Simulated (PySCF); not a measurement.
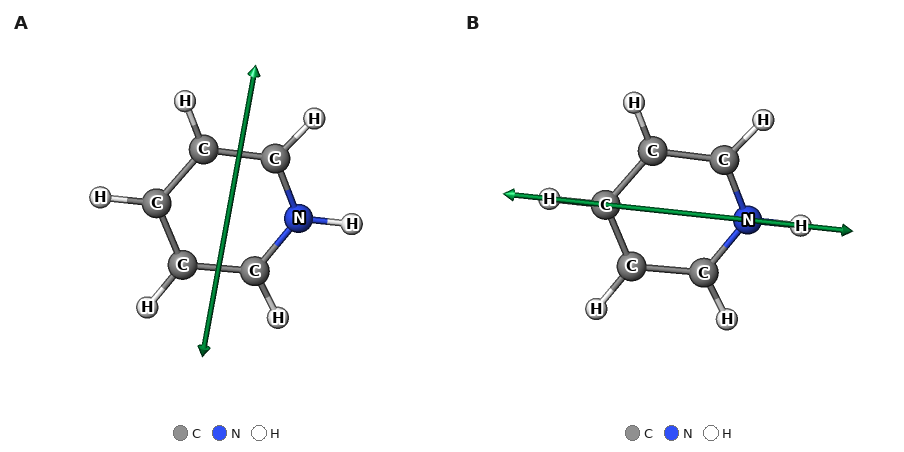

The double arrows show the directions of two transition dipoles from the ground state (lengths mean nothing). The species has charge +1 and is a spin singlet. The computed structure is the end point of a GFN2-xTB optimisation. No frequency run is at hand to confirm it as a minimum. Method: TDDFT PBE0/def2-SVPD, vertical, gas phase, core orbitals frozen in the response (PySCF 2.14.0).

**One belongs to singlet state 1 and one to singlet state 5. Which is which?**

A: state 1, 5.61 eV (221 nm), oscillator strength 0.097, mainly HOMO → LUMO (weight 0.86).
B: state 5, 7.56 eV (164 nm), oscillator strength 0.53, mainly HOMO → LUMO+1 (weight 0.55).

Run time: the TDDFT PBE0/def2-SVPD run behind this (12 atoms in its input) needed 22 s of wall time on one thread (processor not recorded).
